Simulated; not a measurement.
## Run report: SiCl$_{4}$F, molecular dynamics (part 1 of 3)

- system: SiCl$_{4}$F, multiplicity 2
- method: UKS B3LYP-D4/def2-SVP

It belongs to a series of runs on one base structure; here: dynamics from the highest image of the converged band. Figures and captions count atoms from 1; the log counts them from 0 in places.

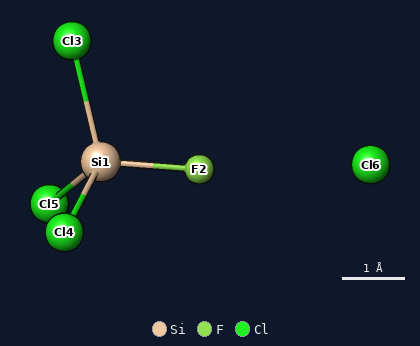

*The starting structure (ball-and-stick view, seen at a tilt; atoms are numbered from 1 in the order of the input).*

Bond lengths as drawn: Cl–Si 2.04 Å and F–Si 1.61 Å.

The input
```yaml
crystal:
  periodic: [false, false, false]
  atoms:
    - { symbol: Si, position_ang: [-0.019265, 0.0, -0.12608] }
    - { symbol: F, position_ang: [-0.083602, 0.0, 1.483834] }
    - { symbol: Cl, position_ang: [1.939559, 0.0, -0.68236] }
    - { symbol: Cl, position_ang: [-0.965403, 1.675979, -0.791359] }
    - { symbol: Cl, position_ang: [-0.965403, -1.675979, -0.791358] }
    - { symbol: Cl, position_ang: [0.096317, 0.0, 4.259422] }
magnetization:
  spin_polarized: true
  initial_magnetization: 1
basis:
  gaussian: { orbitals: def2-SVP }
hamiltonian:
  xc: b3lyp
  dispersion: d4
md:
  timestep: 0.5
  n_steps: 200
  ensemble: nve
  temperature: 100.0
  initial_velocities: maxwell_boltzmann
  seed: 7439
```

Launch command:
```bash
dft run input.yaml --threads 4 --pin off --max-ram 5120MiB --backend cpu --events-out ev --progress --plain --runs-dir out
```

What the program printed
```
Engine: dft, aarch64-unknown-linux-gnu
Functional definition: B3LYP
  parameter a0 = 0.2
  parameter ax = 0.72
  parameter ac = 0.81
  exchange = (1 - a0 - ax)*slater_x + ax*b88_x + a0*exact_x
  correlation = (1 - ac)*vwn_rpa_c + ac*lyp_c
995 factors; integrals over basis functions are off by at most 4.6e-4 eV
mean field evaluation 1: about -60668.6928 eV, gradient 2.3e1 eV
mean field evaluation 2: about -60665.8581 eV, gradient 3.9e1 eV
mean field evaluation 4: about -60670.6143 eV, gradient 1.0e0 eV
mean field evaluation 8: about -60670.6280 eV, gradient 1.2e-2 eV
mean field evaluation 16: about -60670.6280 eV, gradient 8.3e-4 eV
mean field evaluation 32: about -60670.6280 eV, gradient 2.5e-7 eV
mean field -60670.62803009 eV, -2229.6044560773 hartree, gradient 5.0e-7 eV, S^2 0.751755; 4 other end points of the search recorded, 0 dependent functions left out
the calculation of the forces begins
reference -60670.62829833 eV, -2229.6044659346 hartree; 46, 45 occupied and 58, 59 virtual orbitals, 995 factors
md step     0: t =     0.00 fs  T =   100.0 K  F+E_penalty+E_count = -60671.02821024 eV  E_kin = 0.051704 eV  conserved = -60670.97650624 eV  (143 SCF iters)
these checks for a lower state are left out or cut short: starts, cluster_reference, orbital_swaps, neighbouring_geometries, increment
995 factors; integrals over basis functions are off by at most 4.6e-4 eV
mean field -60670.62784341 eV, -2229.6044492167 hartree, gradient 3.6e-6 eV, S^2 0.751755; 0 other end points of the search recorded, 0 dependent functions left out
the calculation of the forces begins
reference -60670.62811166 eV, -2229.6044590746 hartree; 46, 45 occupied and 58, 59 virtual orbitals, 995 factors
md step     1: t =     0.50 fs  T =    99.7 K  F+E_penalty+E_count = -60671.02807914 eV  E_kin = 0.051573 eV  conserved = -60670.97650616 eV  (52 SCF iters)
[... from here on the SCF iterations and repeated set-up lines of each step are left out, up to the last step ...]
md step     2: t =     1.00 fs  T =    99.1 K  F+E_penalty+E_count = -60671.02773530 eV  E_kin = 0.051230 eV  conserved = -60670.97650580 eV  (52 SCF iters)
md step     3: t =     1.50 fs  T =    98.0 K  F+E_penalty+E_count = -60671.02718512 eV  E_kin = 0.050680 eV  conserved = -60670.97650514 eV  (52 SCF iters)
md step     4: t =     2.00 fs  T =    96.6 K  F+E_penalty+E_count = -60671.02643972 eV  E_kin = 0.049936 eV  conserved = -60670.97650419 eV  (49 SCF iters)
md step     5: t =     2.50 fs  T =    94.8 K  F+E_penalty+E_count = -60671.02551470 eV  E_kin = 0.049012 eV  conserved = -60670.97650298 eV  (52 SCF iters)
md step     6: t =     3.00 fs  T =    92.7 K  F+E_penalty+E_count = -60671.02442982 eV  E_kin = 0.047928 eV  conserved = -60670.97650153 eV  (53 SCF iters)
md step     7: t =     3.50 fs  T =    90.3 K  F+E_penalty+E_count = -60671.02320848 eV  E_kin = 0.046709 eV  conserved = -60670.97649989 eV  (52 SCF iters)
md step     8: t =     4.00 fs  T =    87.8 K  F+E_penalty+E_count = -60671.02187716 eV  E_kin = 0.045379 eV  conserved = -60670.97649812 eV  (53 SCF iters)
md step     9: t =     4.50 fs  T =    85.0 K  F+E_penalty+E_count = -60671.02046461 eV  E_kin = 0.043968 eV  conserved = -60670.97649623 eV  (52 SCF iters)
md step    10: t =     5.00 fs  T =    82.2 K  F+E_penalty+E_count = -60671.01900116 eV  E_kin = 0.042507 eV  conserved = -60670.97649430 eV  (53 SCF iters)
md step    11: t =     5.50 fs  T =    79.3 K  F+E_penalty+E_count = -60671.01751780 eV  E_kin = 0.041025 eV  conserved = -60670.97649238 eV  (89 SCF iters)
md step    12: t =     6.00 fs  T =    76.5 K  F+E_penalty+E_count = -60671.01604531 eV  E_kin = 0.039555 eV  conserved = -60670.97649052 eV  (91 SCF iters)
md step    13: t =     6.50 fs  T =    73.7 K  F+E_penalty+E_count = -60671.01461334 eV  E_kin = 0.038125 eV  conserved = -60670.97648879 eV  (96 SCF iters)
md step    14: t =     7.00 fs  T =    71.1 K  F+E_penalty+E_count = -60671.01324957 eV  E_kin = 0.036762 eV  conserved = -60670.97648724 eV  (92 SCF iters)
md step    15: t =     7.50 fs  T =    68.6 K  F+E_penalty+E_count = -60671.01197888 eV  E_kin = 0.035493 eV  conserved = -60670.97648590 eV  (96 SCF iters)
md step    16: t =     8.00 fs  T =    66.4 K  F+E_penalty+E_count = -60671.01082269 eV  E_kin = 0.034338 eV  conserved = -60670.97648481 eV  (93 SCF iters)
md step    17: t =     8.50 fs  T =    64.4 K  F+E_penalty+E_count = -60671.00979836 eV  E_kin = 0.033314 eV  conserved = -60670.97648401 eV  (89 SCF iters)
md step    18: t =     9.00 fs  T =    62.7 K  F+E_penalty+E_count = -60671.00891874 eV  E_kin = 0.032435 eV  conserved = -60670.97648350 eV  (92 SCF iters)
md step    19: t =     9.50 fs  T =    61.3 K  F+E_penalty+E_count = -60671.00819196 eV  E_kin = 0.031709 eV  conserved = -60670.97648331 eV  (93 SCF iters)
md step    20: t =    10.00 fs  T =    60.2 K  F+E_penalty+E_count = -60671.00762122 eV  E_kin = 0.031138 eV  conserved = -60670.97648341 eV  (91 SCF iters)
md step    21: t =    10.50 fs  T =    59.4 K  F+E_penalty+E_count = -60671.00720496 eV  E_kin = 0.030721 eV  conserved = -60670.97648380 eV  (97 SCF iters)
md step    22: t =    11.00 fs  T =    58.9 K  F+E_penalty+E_count = -60671.00693703 eV  E_kin = 0.030453 eV  conserved = -60670.97648444 eV  (95 SCF iters)
md step    23: t =    11.50 fs  T =    58.6 K  F+E_penalty+E_count = -60671.00680713 eV  E_kin = 0.030322 eV  conserved = -60670.97648532 eV  (91 SCF iters)
md step    24: t =    12.00 fs  T =    58.6 K  F+E_penalty+E_count = -60671.00680125 eV  E_kin = 0.030315 eV  conserved = -60670.97648639 eV  (96 SCF iters)
md step    25: t =    12.50 fs  T =    58.8 K  F+E_penalty+E_count = -60671.00690236 eV  E_kin = 0.030415 eV  conserved = -60670.97648760 eV  (89 SCF iters)
md step    26: t =    13.00 fs  T =    59.2 K  F+E_penalty+E_count = -60671.00709108 eV  E_kin = 0.030602 eV  conserved = -60670.97648891 eV  (92 SCF iters)
md step    27: t =    13.50 fs  T =    59.7 K  F+E_penalty+E_count = -60671.00734640 eV  E_kin = 0.030856 eV  conserved = -60670.97649027 eV  (91 SCF iters)
md step    28: t =    14.00 fs  T =    60.3 K  F+E_penalty+E_count = -60671.00764649 eV  E_kin = 0.031155 eV  conserved = -60670.97649163 eV  (93 SCF iters)
md step    29: t =    14.50 fs  T =    60.9 K  F+E_penalty+E_count = -60671.00796945 eV  E_kin = 0.031476 eV  conserved = -60670.97649295 eV  (89 SCF iters)
md step    30: t =    15.00 fs  T =    61.5 K  F+E_penalty+E_count = -60671.00829397 eV  E_kin = 0.031800 eV  conserved = -60670.97649419 eV  (93 SCF iters)
md step    31: t =    15.50 fs  T =    62.1 K  F+E_penalty+E_count = -60671.00860003 eV  E_kin = 0.032105 eV  conserved = -60670.97649531 eV  (91 SCF iters)
md step    32: t =    16.00 fs  T =    62.6 K  F+E_penalty+E_count = -60671.00886944 eV  E_kin = 0.032373 eV  conserved = -60670.97649629 eV  (91 SCF iters)
md step    33: t =    16.50 fs  T =    63.0 K  F+E_penalty+E_count = -60671.00908631 eV  E_kin = 0.032589 eV  conserved = -60670.97649710 eV  (92 SCF iters)
md step    34: t =    17.00 fs  T =    63.3 K  F+E_penalty+E_count = -60671.00923742 eV  E_kin = 0.032740 eV  conserved = -60670.97649772 eV  (52 SCF iters)
md step    35: t =    17.50 fs  T =    63.5 K  F+E_penalty+E_count = -60671.00931247 eV  E_kin = 0.032814 eV  conserved = -60670.97649815 eV  (102 SCF iters)
md step    36: t =    18.00 fs  T =    63.4 K  F+E_penalty+E_count = -60671.00930424 eV  E_kin = 0.032806 eV  conserved = -60670.97649839 eV  (52 SCF iters)
md step    37: t =    18.50 fs  T =    63.3 K  F+E_penalty+E_count = -60671.00920864 eV  E_kin = 0.032710 eV  conserved = -60670.97649848 eV  (53 SCF iters)
md step    38: t =    19.00 fs  T =    62.9 K  F+E_penalty+E_count = -60671.00902451 eV  E_kin = 0.032526 eV  conserved = -60670.97649837 eV  (52 SCF iters)
md step    39: t =    19.50 fs  T =    62.4 K  F+E_penalty+E_count = -60671.00875367 eV  E_kin = 0.032256 eV  conserved = -60670.97649807 eV  (52 SCF iters)
md step    40: t =    20.00 fs  T =    61.7 K  F+E_penalty+E_count = -60671.00840062 eV  E_kin = 0.031903 eV  conserved = -60670.97649763 eV  (53 SCF iters)
md step    41: t =    20.50 fs  T =    60.9 K  F+E_penalty+E_count = -60671.00797222 eV  E_kin = 0.031475 eV  conserved = -60670.97649705 eV  (52 SCF iters)
md step    42: t =    21.00 fs  T =    59.9 K  F+E_penalty+E_count = -60671.00747741 eV  E_kin = 0.030981 eV  conserved = -60670.97649638 eV  (52 SCF iters)
md step    43: t =    21.50 fs  T =    58.9 K  F+E_penalty+E_count = -60671.00692676 eV  E_kin = 0.030431 eV  conserved = -60670.97649563 eV  (52 SCF iters)
md step    44: t =    22.00 fs  T =    57.7 K  F+E_penalty+E_count = -60671.00633181 eV  E_kin = 0.029837 eV  conserved = -60670.97649446 eV  (52 SCF iters)
md step    45: t =    22.50 fs  T =    56.5 K  F+E_penalty+E_count = -60671.00570603 eV  E_kin = 0.029212 eV  conserved = -60670.97649363 eV  (52 SCF iters)
md step    46: t =    23.00 fs  T =    55.3 K  F+E_penalty+E_count = -60671.00506227 eV  E_kin = 0.028569 eV  conserved = -60670.97649279 eV  (52 SCF iters)
md step    47: t =    23.50 fs  T =    54.0 K  F+E_penalty+E_count = -60671.00441382 eV  E_kin = 0.027922 eV  conserved = -60670.97649197 eV  (92 SCF iters)
md step    48: t =    24.00 fs  T =    52.8 K  F+E_penalty+E_count = -60671.00377367 eV  E_kin = 0.027282 eV  conserved = -60670.97649120 eV  (90 SCF iters)
md step    49: t =    24.50 fs  T =    51.6 K  F+E_penalty+E_count = -60671.00315364 eV  E_kin = 0.026664 eV  conserved = -60670.97648998 eV  (91 SCF iters)
md step    50: t =    25.00 fs  T =    50.4 K  F+E_penalty+E_count = -60671.00256607 eV  E_kin = 0.026077 eV  conserved = -60670.97648935 eV  (88 SCF iters)
md step    51: t =    25.50 fs  T =    49.4 K  F+E_penalty+E_count = -60671.00202051 eV  E_kin = 0.025532 eV  conserved = -60670.97648881 eV  (91 SCF iters)
md step    52: t =    26.00 fs  T =    48.4 K  F+E_penalty+E_count = -60671.00152551 eV  E_kin = 0.025037 eV  conserved = -60670.97648838 eV  (91 SCF iters)
md step    53: t =    26.50 fs  T =    47.6 K  F+E_penalty+E_count = -60671.00108790 eV  E_kin = 0.024600 eV  conserved = -60670.97648807 eV  (90 SCF iters)
md step    54: t =    27.00 fs  T =    46.9 K  F+E_penalty+E_count = -60671.00071261 eV  E_kin = 0.024225 eV  conserved = -60670.97648788 eV  (90 SCF iters)
md step    55: t =    27.50 fs  T =    46.3 K  F+E_penalty+E_count = -60671.00040262 eV  E_kin = 0.023915 eV  conserved = -60670.97648782 eV  (90 SCF iters)
md step    56: t =    28.00 fs  T =    45.8 K  F+E_penalty+E_count = -60671.00015886 eV  E_kin = 0.023671 eV  conserved = -60670.97648788 eV  (91 SCF iters)
md step    57: t =    28.50 fs  T =    45.4 K  F+E_penalty+E_count = -60670.99998021 eV  E_kin = 0.023492 eV  conserved = -60670.97648807 eV  (90 SCF iters)
md step    58: t =    29.00 fs  T =    45.2 K  F+E_penalty+E_count = -60670.99986356 eV  E_kin = 0.023375 eV  conserved = -60670.97648838 eV  (93 SCF iters)
md step    59: t =    29.50 fs  T =    45.1 K  F+E_penalty+E_count = -60670.99980391 eV  E_kin = 0.023315 eV  conserved = -60670.97648880 eV  (90 SCF iters)
md step    60: t =    30.00 fs  T =    45.1 K  F+E_penalty+E_count = -60670.99979500 eV  E_kin = 0.023305 eV  conserved = -60670.97648981 eV  (90 SCF iters)
md step    61: t =    30.50 fs  T =    45.1 K  F+E_penalty+E_count = -60670.99982762 eV  E_kin = 0.023337 eV  conserved = -60670.97649049 eV  (91 SCF iters)
md step    62: t =    31.00 fs  T =    45.3 K  F+E_penalty+E_count = -60670.99989250 eV  E_kin = 0.023401 eV  conserved = -60670.97649115 eV  (92 SCF iters)
md step    63: t =    31.50 fs  T =    45.4 K  F+E_penalty+E_count = -60670.99997910 eV  E_kin = 0.023487 eV  conserved = -60670.97649186 eV  (102 SCF iters)
md step    64: t =    32.00 fs  T =    45.6 K  F+E_penalty+E_count = -60671.00007613 eV  E_kin = 0.023584 eV  conserved = -60670.97649259 eV  (54 SCF iters)
md step    65: t =    32.50 fs  T =    45.8 K  F+E_penalty+E_count = -60671.00017197 eV  E_kin = 0.023679 eV  conserved = -60670.97649332 eV  (55 SCF iters)
md step    66: t =    33.00 fs  T =    46.0 K  F+E_penalty+E_count = -60671.00025545 eV  E_kin = 0.023761 eV  conserved = -60670.97649438 eV  (53 SCF iters)
md step    67: t =    33.50 fs  T =    46.1 K  F+E_penalty+E_count = -60671.00031477 eV  E_kin = 0.023820 eV  conserved = -60670.97649503 eV  (50 SCF iters)
md step    68: t =    34.00 fs  T =    46.1 K  F+E_penalty+E_count = -60671.00034008 eV  E_kin = 0.023844 eV  conserved = -60670.97649560 eV  (51 SCF iters)
md step    69: t =    34.50 fs  T =    46.1 K  F+E_penalty+E_count = -60671.00032248 eV  E_kin = 0.023826 eV  conserved = -60670.97649607 eV  (70 SCF iters)
md step    70: t =    35.00 fs  T =    46.0 K  F+E_penalty+E_count = -60671.00025474 eV  E_kin = 0.023758 eV  conserved = -60670.97649641 eV  (67 SCF iters)
md step    71: t =    35.50 fs  T =    45.7 K  F+E_penalty+E_count = -60671.00013168 eV  E_kin = 0.023635 eV  conserved = -60670.97649661 eV  (54 SCF iters)
md step    72: t =    36.00 fs  T =    45.4 K  F+E_penalty+E_count = -60670.99995041 eV  E_kin = 0.023454 eV  conserved = -60670.97649665 eV  (63 SCF iters)
md step    73: t =    36.50 fs  T =    44.9 K  F+E_penalty+E_count = -60670.99971064 eV  E_kin = 0.023214 eV  conserved = -60670.97649647 eV  (54 SCF iters)
md step    74: t =    37.00 fs  T =    44.3 K  F+E_penalty+E_count = -60670.99941496 eV  E_kin = 0.022919 eV  conserved = -60670.97649618 eV  (53 SCF iters)
md step    75: t =    37.50 fs  T =    43.7 K  F+E_penalty+E_count = -60670.99906864 eV  E_kin = 0.022573 eV  conserved = -60670.97649568 eV  (57 SCF iters)
md step    76: t =    38.00 fs  T =    42.9 K  F+E_penalty+E_count = -60670.99867990 eV  E_kin = 0.022185 eV  conserved = -60670.97649502 eV  (89 SCF iters)
md step    77: t =    38.50 fs  T =    42.1 K  F+E_penalty+E_count = -60670.99825966 eV  E_kin = 0.021765 eV  conserved = -60670.97649420 eV  (89 SCF iters)
md step    78: t =    39.00 fs  T =    41.3 K  F+E_penalty+E_count = -60670.99782136 eV  E_kin = 0.021328 eV  conserved = -60670.97649323 eV  (89 SCF iters)
md step    79: t =    39.50 fs  T =    40.4 K  F+E_penalty+E_count = -60670.99738064 eV  E_kin = 0.020888 eV  conserved = -60670.97649216 eV  (89 SCF iters)
md step    80: t =    40.00 fs  T =    39.6 K  F+E_penalty+E_count = -60670.99695488 eV  E_kin = 0.020464 eV  conserved = -60670.97649101 eV  (89 SCF iters)
md step    81: t =    40.50 fs  T =    38.8 K  F+E_penalty+E_count = -60670.99656268 eV  E_kin = 0.020073 eV  conserved = -60670.97648981 eV  (90 SCF iters)
md step    82: t =    41.00 fs  T =    38.2 K  F+E_penalty+E_count = -60670.99622325 eV  E_kin = 0.019735 eV  conserved = -60670.97648860 eV  (86 SCF iters)
md step    83: t =    41.50 fs  T =    37.7 K  F+E_penalty+E_count = -60670.99595581 eV  E_kin = 0.019468 eV  conserved = -60670.97648745 eV  (86 SCF iters)
md step    84: t =    42.00 fs  T =    37.3 K  F+E_penalty+E_count = -60670.99577879 eV  E_kin = 0.019292 eV  conserved = -60670.97648638 eV  (86 SCF iters)
md step    85: t =    42.50 fs  T =    37.2 K  F+E_penalty+E_count = -60670.99570915 eV  E_kin = 0.019224 eV  conserved = -60670.97648546 eV  (87 SCF iters)
md step    86: t =    43.00 fs  T =    37.3 K  F+E_penalty+E_count = -60670.99576169 eV  E_kin = 0.019277 eV  conserved = -60670.97648470 eV  (86 SCF iters)
md step    87: t =    43.50 fs  T =    37.6 K  F+E_penalty+E_count = -60670.99594842 eV  E_kin = 0.019464 eV  conserved = -60670.97648416 eV  (86 SCF iters)
md step    88: t =    44.00 fs  T =    38.3 K  F+E_penalty+E_count = -60670.99627796 eV  E_kin = 0.019794 eV  conserved = -60670.97648386 eV  (90 SCF iters)
md step    89: t =    44.50 fs  T =    39.2 K  F+E_penalty+E_count = -60670.99675505 eV  E_kin = 0.020271 eV  conserved = -60670.97648383 eV  (87 SCF iters)
md step    90: t =    45.00 fs  T =    40.4 K  F+E_penalty+E_count = -60670.99738028 eV  E_kin = 0.020896 eV  conserved = -60670.97648406 eV  (87 SCF iters)
md step    91: t =    45.50 fs  T =    41.9 K  F+E_penalty+E_count = -60670.99814981 eV  E_kin = 0.021665 eV  conserved = -60670.97648458 eV  (105 SCF iters)
```

Run time: the B3LYP-D4/def2-SVP dynamics run behind this (6 atoms in its input) needed 31 min of wall time on 4 threads of Arm Neoverse N1, with a peak memory of 0.46 GiB. The host was shared with other jobs. The program was a development build.
